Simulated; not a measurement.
## O on Ag(111): change of the work function

Wanted: Δφ(θ) for O/Ag(111), starting from the fcc site.

Main program and level: unnamed code; plane-wave DFT, PBE, built-in PAW.

## Step 1: The starting structure

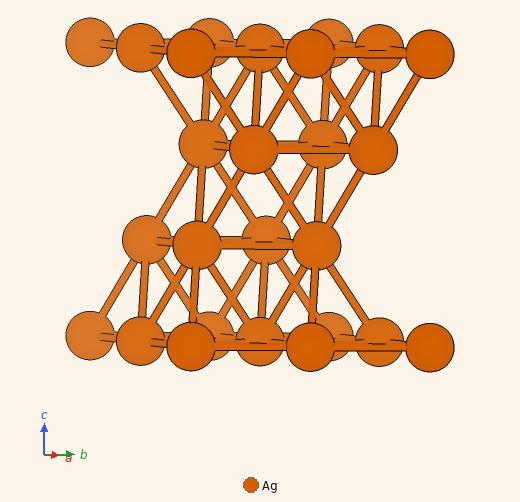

Start, viewed from the side, with the c axis up; silver orange. 2×2×1 cells are drawn. Some periodic images of atoms are drawn too.

The cell holds 4 atoms: 4 Ag. Cell: a = 2.892 Å, b = 2.892 Å, c = 25.084 Å, α = 90.0°, β = 90.0°, γ = 60.0°. Vacuum lies along c.

## Step 2: The clean slab

The bare slab comes first, as the zero from which every change is counted. The two lowest layers are held at bulk places and the upper ones relax. The dipole correction removes the false field that a one-sided slab makes across the periodic vacuum, so each face gets a flat vacuum level of its own.

File input.yaml:

```yaml
crystal:
  lattice:
    - [2.8920667351, 0.0, 0.0]
    - [1.4460333675, 2.504603262, 0.0]
    - [0.0, 0.0, 25.084087803]
  atoms:
    - { symbol: Ag, position: [0.0, 0.0, 0.3587931947] }
    - { symbol: Ag, position: [0.3333333333, 0.3333333333, 0.4529310649] }
    - { symbol: Ag, position: [0.6666666667, 0.6666666667, 0.5470689351] }
    - { symbol: Ag, position: [0.0, 0.0, 0.6412068053] }
kpoints:
  mp_grid: { grid: [12, 12, 1] }
hamiltonian:
  xc: pbe
scf:
  occupations: { method: fermi_dirac, width: 0.1 }
  convergence: { dr2_threshold: 1.0e-08 }
efield:
  axis: 3
  dipole_correction: true
  ramp_position: 0.97
  ramp_width: 0.06
relax:
  f_tol: 0.02
  max_steps: 60
  constraints: [{ sites: [0, 1] }]
output:
  write_potential: true
  write_density: true
  volumetric_format: npy
```

Run with:

```bash
$ dft run input.yaml --threads 4 --pin off --max-ram 6144MiB --backend cpu --events-out ev --progress --plain --runs-dir out
```

Numbers of over 12 decimals in the logs are rounded to 6 here.

Log:

```text
Engine: dft, aarch64-unknown-linux-gnu
Pseudopotentials: kind: paw
Pseudopotential: Ag, paw, valence charge 19, recommended cutoff 420 eV (normal), Ag.paw
Functional definition: PBE
  parameter kappa = 0.804
  parameter beta = 0.066725
  exchange = pbe_x(kappa = kappa, mu = beta*pi^2/3)
  correlation = pbe_c(beta = beta)
Crystal: 4 atoms, lattice volume = 181.696 Å³
Basis set: ecut = 420 eV, 3551 PW (Γ), exchange–correlation on 40×40×360 points (8 copies of the dense FFT grid, shifted against one another)
Bands: 46, of which v1, the nominal top of the filled ones, is band 38 counted from 1 (37 counted from 0)
Symmetry: 6 space group operations
k-points: 19 of 144 (time reversal used)
Non-local potential: Ag, projectors of the file, l = 0: 3, l = 1: 2, l = 2: 2, l = 3: 1
PAW form: soft (Blöchl's): semilocal exchange-correlation on the pseudo side does not see the compensation charge
PAW one-centre angular grid: Ag, 590 points (default); XC on 64 Gauss nodes
Initial density: superposition of atomic densities (neutral atoms: chi_scale 0, normalization atom), corrected by the library's trained network
Initial wavefunctions: pseudopotential atomic-orbital guess
Functional: x = pbe(κ = 0.804, μ = 0.219515), c = pbe(β = 0.066725)
SCF iter   1: F=—  HF=-30361.536039 eV  |F-HF|=—  |Δ(HF+E_count)|=         —  Δρ=1.43e-3  dr2=2.13e-2  ethr=1.77e-3  p=0.000 e·Å  D=4.57e-14 V/Å  ΔV_dip=-0.00 eV  dr2_dipole=1.51e-9  V_vac-E_F(+/−)=4.39/4.39 eV  ⟨swp⟩=7.4  Hψ=3672  notcnv=0  defer=12
efield: sawtooth ramp at fractional position 0.9700 (set: `efield.ramp_position`, or a place that a band, a saddle search or an elastic batch's reference lends), width 0.0600; the density the first Hamiltonian is built on has a dipole p = 0.000 e·Å; the dipole correction subtracts the counter field D = 4.57e-14 V/Å, which shifts the + side's vacuum level by -0.00 eV against the − side's; the planar-averaged density in the ramp window peaks in size at 3.3e-6 e/Å³
preconditioner: auto → LDOS  [metal: Δε(μ)=0.132 eV  Ē_g=9.346 eV  σ=0.100 eV  W_gap=0.32  n_scr=18 (ndim 8)  ℏωp=18.3 eV  f_vac=0.583  D(μ)=0.82/eV (n_scr^D=6)  β→1.0]
SCF iter   2: F=—  HF=-30361.540494 eV  |F-HF|=—  |Δ(HF+E_count)|=   4.46e-3  Δρ=1.71e-3  dr2=1.09e-2  ethr=2.80e-5  p=-0.000 e·Å  D=-9.70e-6 V/Å  ΔV_dip=0.00 eV  dr2_dipole=2.60e-10  V_vac-E_F(+/−)=4.43/4.43 eV  ⟨swp⟩=2.2  Hψ=1740  notcnv=0  defer=25
SCF iter   3: F=—  HF=-30361.538916 eV  |F-HF|=—  |Δ(HF+E_count)|=   1.58e-3  Δρ=5.15e-4  dr2=3.95e-4  ethr=1.43e-5  p=-0.000 e·Å  D=-2.40e-6 V/Å  ΔV_dip=0.00 eV  dr2_dipole=6.36e-10  V_vac-E_F(+/−)=4.45/4.45 eV  ⟨swp⟩=2.0  Hψ=1312  notcnv=0  defer=25
SCF iter   4: F=—  HF=-30361.538833 eV  |F-HF|=—  |Δ(HF+E_count)|=   8.26e-5  Δρ=7.08e-5  dr2=1.22e-5  ethr=5.20e-7  p=-0.000 e·Å  D=-1.66e-6 V/Å  ΔV_dip=0.00 eV  dr2_dipole=2.09e-10  V_vac-E_F(+/−)=4.45/4.45 eV  ⟨swp⟩=3.2  Hψ=1672  notcnv=0  defer=25
SCF iter   5: F=—  HF=-30361.538818 eV  |F-HF|=—  |Δ(HF+E_count)|=   1.50e-5  Δρ=2.65e-5  dr2=1.77e-6  ethr=1.60e-8  p=-0.000 e·Å  D=-4.26e-8 V/Å  ΔV_dip=0.00 eV  dr2_dipole=2.43e-12  V_vac-E_F(+/−)=4.45/4.45 eV  ⟨swp⟩=2.6  Hψ=1527  notcnv=0  defer=25
SCF iter   6: F=—  HF=-30361.538866 eV  |F-HF|=—  |Δ(HF+E_count)|=   4.84e-5  Δρ=9.20e-6  dr2=1.40e-7  ethr=2.33e-9  p=0.000 e·Å  D=9.11e-8 V/Å  ΔV_dip=-0.00 eV  dr2_dipole=3.10e-13  V_vac-E_F(+/−)=4.46/4.46 eV  ⟨swp⟩=2.1  Hψ=1220  notcnv=0  defer=25
SCF iter   7: F=—  HF=-30361.538866 eV  |F-HF|=—  |Δ(HF+E_count)|=   3.56e-8  Δρ=3.14e-6  dr2=2.09e-8  ethr=1.84e-10  p=0.000 e·Å  D=3.63e-8 V/Å  ΔV_dip=-0.00 eV  dr2_dipole=4.86e-13  V_vac-E_F(+/−)=4.46/4.46 eV  ⟨swp⟩=2.4  Hψ=1593  notcnv=0  defer=25
SCF iter   8: F=-30361.538866 eV  HF=-30361.538866 eV  |F-HF|=2.70e-9  |Δ(HF+E_count)|=   5.37e-9  Δρ=6.78e-7  dr2=5.63e-10  ethr=1.32e-11  p=-0.000 e·Å  D=-3.59e-9 V/Å  ΔV_dip=0.00 eV  dr2_dipole=3.26e-14  V_vac-E_F(+/−)=4.46/4.46 eV  ⟨swp⟩=8.7  Hψ=5215  notcnv=0
SCF 1 converged in 8 iterations: F = -30361.538866 eV  dr2 = 5.63e-10
  greatest PAW one-centre occupation: 1.000 electrons in one spin orbital (limit 2), on the Ag atom at site 1 (counted from 0), in its partial waves of l = 0
relax step   1: F+E_penalty+E_count = -30361.53886649 eV  Δ(F+E_penalty+E_count) = +0.000e0 eV  max|allowed force component| = 1.394e-1 eV/Å  Δτ_max = 0.0000 Å  (8 SCF iters, accepted)
Initial density: handed on by an earlier stage of this run
Initial wavefunctions: those handed on with the density
iter 1 solved again at ethr=1.65e-5 eV; its pass at ethr=3.10e-3 eV (dr2=1.25e-2 eV) is discarded
SCF iter   1: F=—  HF=-30361.545693 eV  |F-HF|=—  |Δ(HF+E_count)|=         —  Δρ=2.56e-3  dr2=1.12e-2  ethr=1.65e-5  p=-0.000 e·Å  D=-2.39e-8 V/Å  ΔV_dip=0.00 eV  dr2_dipole=8.08e-5  V_vac-E_F(+/−)=4.45/4.45 eV  ⟨swp⟩=2.0  Hψ=3443  notcnv=0  defer=33
efield: sawtooth ramp at fractional position 0.9700 (set: `efield.ramp_position`, or a place that a band, a saddle search or an elastic batch's reference lends), width 0.0600; the density the first Hamiltonian is built on has a dipole p = -0.000 e·Å; the dipole correction subtracts the counter field D = -2.39e-8 V/Å, which shifts the + side's vacuum level by +0.00 eV against the − side's; the planar-averaged density in the ramp window peaks in size at 6.5e-7 e/Å³
preconditioner: auto → LDOS  [metal: Δε(μ)=0.209 eV  Ē_g=9.267 eV  σ=0.100 eV  W_gap=0.48  n_scr=18 (ndim 8)  ℏωp=18.3 eV  f_vac=0.579  D(μ)=0.92/eV (n_scr^D=6)  β→1.0]
SCF iter   2: F=—  HF=-30361.545710 eV  |F-HF|=—  |Δ(HF+E_count)|=   1.70e-5  Δρ=2.20e-3  dr2=1.62e-2  ethr=1.47e-5  p=0.001 e·Å  D=1.26e-3 V/Å  ΔV_dip=-0.03 eV  dr2_dipole=1.53e-3  V_vac-E_F(+/−)=4.40/4.43 eV  ⟨swp⟩=2.1  Hψ=1485  notcnv=0  defer=33
SCF iter   3: F=—  HF=-30361.542220 eV  |F-HF|=—  |Δ(HF+E_count)|=   3.49e-3  Δρ=4.16e-4  dr2=3.20e-4  ethr=1.47e-5  p=-0.002 e·Å  D=-1.87e-3 V/Å  ΔV_dip=0.05 eV  dr2_dipole=4.02e-5  V_vac-E_F(+/−)=4.49/4.44 eV  ⟨swp⟩=2.0  Hψ=1399  notcnv=0  defer=33
SCF iter   4: F=—  HF=-30361.542196 eV  |F-HF|=—  |Δ(HF+E_count)|=   2.40e-5  Δρ=2.30e-4  dr2=1.11e-4  ethr=4.21e-7  p=-0.001 e·Å  D=-1.01e-3 V/Å  ΔV_dip=0.03 eV  dr2_dipole=2.24e-7  V_vac-E_F(+/−)=4.47/4.44 eV  ⟨swp⟩=2.2  Hψ=1528  notcnv=0  defer=33
SCF iter   5: F=—  HF=-30361.542168 eV  |F-HF|=—  |Δ(HF+E_count)|=   2.84e-5  Δρ=3.25e-5  dr2=3.43e-6  ethr=1.46e-7  p=-0.001 e·Å  D=-1.14e-3 V/Å  ΔV_dip=0.03 eV  dr2_dipole=7.57e-7  V_vac-E_F(+/−)=4.47/4.44 eV  ⟨swp⟩=2.0  Hψ=1327  notcnv=0  defer=33
SCF iter   6: F=—  HF=-30361.542212 eV  |F-HF|=—  |Δ(HF+E_count)|=   4.44e-5  Δρ=1.26e-5  dr2=3.00e-7  ethr=4.51e-9  p=-0.001 e·Å  D=-1.17e-3 V/Å  ΔV_dip=0.03 eV  dr2_dipole=8.95e-9  V_vac-E_F(+/−)=4.47/4.44 eV  ⟨swp⟩=2.0  Hψ=1297  notcnv=0  defer=33
SCF iter   7: F=—  HF=-30361.542212 eV  |F-HF|=—  |Δ(HF+E_count)|=   9.42e-8  Δρ=3.85e-6  dr2=3.53e-8  ethr=3.94e-10  p=-0.001 e·Å  D=-1.17e-3 V/Å  ΔV_dip=0.03 eV  dr2_dipole=3.57e-12  V_vac-E_F(+/−)=4.47/4.44 eV  ⟨swp⟩=2.0  Hψ=1501  notcnv=0  defer=33
SCF iter   8: F=-30361.542212 eV  HF=-30361.542212 eV  |F-HF|=3.05e-9  |Δ(HF+E_count)|=   2.53e-8  Δρ=8.96e-7  dr2=1.20e-9  ethr=1.32e-11  p=-0.001 e·Å  D=-1.16e-3 V/Å  ΔV_dip=0.03 eV  dr2_dipole=2.29e-11  V_vac-E_F(+/−)=4.47/4.44 eV  ⟨swp⟩=9.0  Hψ=5321  notcnv=0
SCF 2 converged in 8 iterations: F = -30361.542212 eV  dr2 = 1.20e-9
relax step   2: F+E_penalty+E_count = -30361.54221216 eV  Δ(F+E_penalty+E_count) = -3.346e-3 eV  max|allowed force component| = 5.879e-2 eV/Å  Δτ_max = 0.1208 Å  (8 SCF iters, accepted)
SCF iter   1: F=—  HF=-30361.543977 eV  |F-HF|=—  |Δ(HF+E_count)|=         —  Δρ=9.71e-4  dr2=1.77e-3  ethr=2.01e-5  p=-0.001 e·Å  D=-1.16e-3 V/Å  ΔV_dip=0.03 eV  dr2_dipole=5.25e-5  V_vac-E_F(+/−)=4.48/4.45 eV  ⟨swp⟩=3.8  Hψ=2048  notcnv=0  defer=33
efield: sawtooth ramp at fractional position 0.9700 (set: `efield.ramp_position`, or a place that a band, a saddle search or an elastic batch's reference lends), width 0.0600; the density the first Hamiltonian is built on has a dipole p = -0.001 e·Å; the dipole correction subtracts the counter field D = -1.16e-3 V/Å, which shifts the + side's vacuum level by +0.03 eV against the − side's; the planar-averaged density in the ramp window peaks in size at 7.8e-7 e/Å³
preconditioner: auto → LDOS  [metal: Δε(μ)=0.206 eV  Ē_g=9.288 eV  σ=0.100 eV  W_gap=0.47  n_scr=18 (ndim 8)  ℏωp=18.3 eV  f_vac=0.581  D(μ)=0.89/eV (n_scr^D=6)  β→1.0]
SCF iter   2: F=—  HF=-30361.544031 eV  |F-HF|=—  |Δ(HF+E_count)|=   5.33e-5  Δρ=9.28e-4  dr2=2.53e-3  ethr=2.33e-6  p=-0.002 e·Å  D=-1.70e-3 V/Å  ΔV_dip=0.04 eV  dr2_dipole=3.84e-5  V_vac-E_F(+/−)=4.50/4.46 eV  ⟨swp⟩=2.7  Hψ=1897  notcnv=0  defer=33
SCF iter   3: F=—  HF=-30361.543457 eV  |F-HF|=—  |Δ(HF+E_count)|=   5.73e-4  Δρ=1.90e-4  dr2=6.10e-5  ethr=2.33e-6  p=-0.001 e·Å  D=-6.14e-4 V/Å  ΔV_dip=0.02 eV  dr2_dipole=4.87e-6  V_vac-E_F(+/−)=4.47/4.45 eV  ⟨swp⟩=2.0  Hψ=1396  notcnv=0  defer=33
SCF iter   4: F=—  HF=-30361.543444 eV  |F-HF|=—  |Δ(HF+E_count)|=   1.35e-5  Δρ=8.92e-5  dr2=1.40e-5  ethr=8.03e-8  p=-0.001 e·Å  D=-8.67e-4 V/Å  ΔV_dip=0.02 eV  dr2_dipole=8.57e-9  V_vac-E_F(+/−)=4.47/4.45 eV  ⟨swp⟩=2.5  Hψ=1546  notcnv=0  defer=33
SCF iter   5: F=—  HF=-30361.543441 eV  |F-HF|=—  |Δ(HF+E_count)|=   2.96e-6  Δρ=1.46e-5  dr2=9.74e-7  ethr=1.84e-8  p=-0.001 e·Å  D=-8.27e-4 V/Å  ΔV_dip=0.02 eV  dr2_dipole=2.55e-7  V_vac-E_F(+/−)=4.47/4.45 eV  ⟨swp⟩=2.0  Hψ=1332  notcnv=0  defer=33
SCF iter   6: F=—  HF=-30361.543462 eV  |F-HF|=—  |Δ(HF+E_count)|=   2.13e-5  Δρ=4.76e-6  dr2=6.36e-8  ethr=1.28e-9  p=-0.001 e·Å  D=-8.00e-4 V/Å  ΔV_dip=0.02 eV  dr2_dipole=9.83e-9  V_vac-E_F(+/−)=4.47/4.45 eV  ⟨swp⟩=2.0  Hψ=1200  notcnv=0  defer=33
SCF iter   7: F=—  HF=-30361.543462 eV  |F-HF|=—  |Δ(HF+E_count)|=   2.79e-8  Δρ=1.89e-6  dr2=1.05e-8  ethr=1.32e-11  p=-0.001 e·Å  D=-7.97e-4 V/Å  ΔV_dip=0.02 eV  dr2_dipole=1.56e-11  V_vac-E_F(+/−)=4.47/4.45 eV  ⟨swp⟩=9.1  Hψ=5612  notcnv=0
SCF iter   8: F=-30361.543462 eV  HF=-30361.543462 eV  |F-HF|=1.14e-9  |Δ(HF+E_count)|=   4.16e-9  Δρ=4.66e-7  dr2=2.72e-10  ethr=1.32e-11  p=-0.001 e·Å  D=-7.96e-4 V/Å  ΔV_dip=0.02 eV  dr2_dipole=1.28e-13  V_vac-E_F(+/−)=4.47/4.45 eV  ⟨swp⟩=8.2  Hψ=5047  notcnv=0
SCF 3 converged in 8 iterations: F = -30361.543462 eV  dr2 = 2.72e-10
relax step   3: F+E_penalty+E_count = -30361.54346218 eV  Δ(F+E_penalty+E_count) = -1.250e-3 eV  max|allowed force component| = 3.526e-3 eV/Å  Δτ_max = 0.0437 Å  (8 SCF iters, accepted)
NSCF: frozen V_eff on 19 k-points
the band table was solved once a step of the walk had ended and its energy, with any forces and stress, was formed, with the checks that follow a solve (4634 applications of the Hamiltonian). They found nothing against the state; the energy, forces and stress were not computed again (output.eigenvalues in the input reference)
SCF converged after 8 iterations
Free energy (F): -30361.543462 eV
Harris-Foulkes:  -30361.543462 eV  (|F-HF|=1.14e-9)
Internal energy: -30361.511446 eV  (E = F + TS)
E sigma→0 (E₀):  -30361.527454 eV
Entropy (-TS):   -0.032016 eV (-8.004 meV/atom)
Fermi energy:    3.774940 eV
Dipole field:    D = -0.000797 V/Å  (p = -0.000800 e·Å, saw-weighted, corrected)
Work function:   Φ+ = 4.4694 eV   Φ− = 4.4494 eV
Levels:          The Fermi level and band energies are counted from a zero that moves with the ramp; work functions are not
--- Per-component energies (eV) ---
  E_band       = -1960.547772
  E_kinetic    = 2109.099074
  E_local      = -128020.276721  (includes V_loc(G=0)·N_el)
  E_nonlocal   = 320.756909
  E_hartree    = 63107.808712
  E_xc         = -738.272181
  E_vxc        = -937.843934  (∫ρ·V_xc dr)
  E_paw        = -15609.056264  (= ΣΔE_a)
  E_vpaw       = -1647.903651  (= ΣTr[D̂ρ^β])
  E_aug_tail   = 0.001306  (compensation charges beyond the density's cutoff)
  E_efield     = 0.000000  (sawtooth field / dipole correction)
  E_vefield    = 0.001582  (∫n·V_field dr)
  E_ewald      = 48468.427718
  E_smearing   = -0.032016  (= −TS)
  E_closure    = -0.000000  (closes the sum)
  Σ components = -30361.543462   (vs F -30361.543462, Δ=0.00e0)
--- Forces (eV/Å), atoms counted from 1 ---
  atom   1  Ag    -0.00000000     0.00000000    -0.13252267
  atom   2  Ag     0.00000000    -0.00000000     0.12981901
  atom   3  Ag    -0.00000000    -0.00000000     0.00352623
  atom   4  Ag    -0.00000000     0.00000000    -0.00082127
  max |Σ_I F_I| component: 1.31e-6 eV/Å
--- Band table (eV; the first three rows and the last of 19) ---
  k-point 0: bands = [... 34 lower, 0.3804, 0.4880, 0.4880, 0.7234, 0.7234, 2.7357, 3.9494, 7.7601, ... 4 higher]
  k-point 1: bands = [... 34 lower, 0.3192, 0.4035, 0.4876, 0.7293, 1.0045, 3.0032, 4.3438, 7.8970, ... 4 higher]
  k-point 2: bands = [... 34 lower, 0.1786, 0.4121, 0.4831, 0.7430, 1.5725, 3.6517, 5.3129, 8.3086, ... 4 higher]
  k-point 18: bands = [... 34 lower, 0.6631, 0.6714, 7.1502, 7.3285, 7.3357, 8.0731, 8.0825, 8.4313, ... 4 higher]
--- Relaxed structure (3 steps of the walk, 3 accepted, 0 SCFs on fresh bases) ---
  F+E_penalty+E_count = -30361.54346218 eV   max|allowed force component| = 3.526e-3 eV/Å
  atoms:
    - { symbol: Ag, position: [0.0, 0.0, 0.3587931947] }
    - { symbol: Ag, position: [0.333333, 0.333333, 0.452931] }
    - { symbol: Ag, position: [0.666667, 0.666667, 0.548158] }
    - { symbol: Ag, position: [2.5445411143007138e-18, -1.1400014308197316e-18, 0.644283] }
```

The job ended after 13 s (4 threads of Arm Neoverse V1, shared host; peak memory 0.52 GiB; 40 s of CPU time).

Step by step:

```
step  energy less that of the first step (eV)  largest force component (eV/Å)
   1                                   0.0000                          0.1394
   2                                  -0.0033                          0.0588
   3                                  -0.0046                          0.0035
```

The run keeps the 6 symmetry operations that it works with, so distortions that break them were not tested.

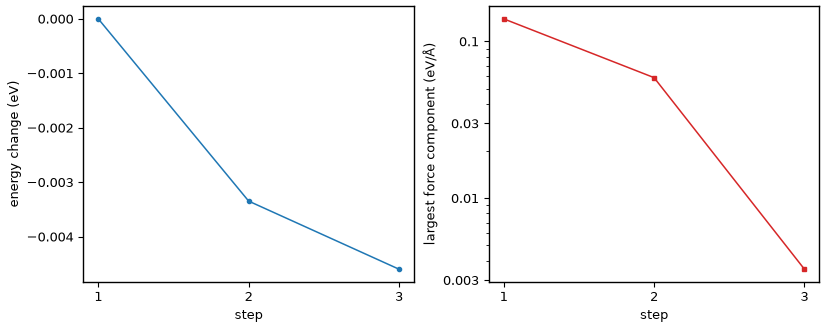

Energy and largest force along the relaxation.

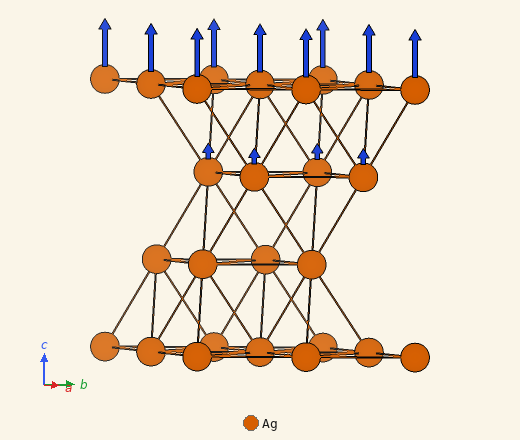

Displacements in the relaxation, exaggerated; the longest in the cell stands for 0.08 Å. 2×2×1 cells are drawn. Some periodic images of atoms are drawn too.

The atoms that moved most (Å):

| atom | dx | dy | dz | length |
| --- | --- | --- | --- | --- |
| Ag4 | 0.000 | 0.000 | 0.077 | 0.077 |
| Ag3 | 0.000 | 0.000 | 0.027 | 0.027 |

The relaxed structure:

```xyz
4
Lattice="2.8921 0.0000 0.0000 1.4460 2.5046 0.0000 0.0000 0.0000 25.0841" Properties=species:S:1:pos:R:3
Ag    0.0000    0.0000    9.0000
Ag    1.4460    0.8349   11.3614
Ag    2.8921    1.6697   13.7500
Ag    0.0000    0.0000   16.1612
```

This step gave:

| Quantity | Value |
| --- | --- |
| energy at zero smearing | -30361.5275 eV |
| work function, upper face | 4.469 eV |
| dipole along the normal | -8.00e-4 e·Å |

Running mean over 2.361 Å of the planar mean; the ramp of the sawtooth is left out. Electron's electrostatic potential energy less the Fermi level against z:

```
z (Å)  electron's electrostatic potential energy less the Fermi level (eV)
    4                                                                 4.45
    5                                                                 4.44
    6                                                                 4.38
    7                                                                 3.48
    8                                                                -2.25
    9                                                                -5.85
   10                                                                -6.03
   11                                                                -6.05
   12                                                                -5.92
   13                                                                -5.89
   14                                                                -5.97
   15                                                                -5.68
   16                                                                -5.86
   17                                                                -3.28
   18                                                                 2.97
   19                                                                 4.36
   20                                                                 4.46
   21                                                                 4.47
   22                                                                 4.47
```

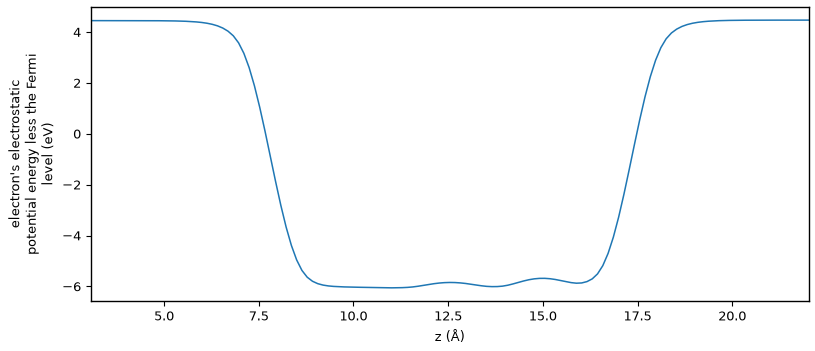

Electron's electrostatic potential energy less the Fermi level, plotted against z.

The relaxation took 3 steps and lowered the energy by 0.0046 eV; the largest force on the free atoms ends at 0.0035 eV/Å.

The work function of the upper face is 4.47 eV.

[end of part 1 of 3]

[Logs are printed without paths, hosts, clocks, repeated set-up lines and the standing remarks that a program may print on its own settings, such as how far it seeks lower states.]

[Hosts, paths, dates, database ids (printed as entryN), source tags and the programs' standing remarks are cut or masked in the printed files.]

[Maps of the electrostatic potential energy from the program leave out the sawtooth potential of an applied field or a dipole correction, so their vacuum need not be flat; planar profiles and work functions include it.]
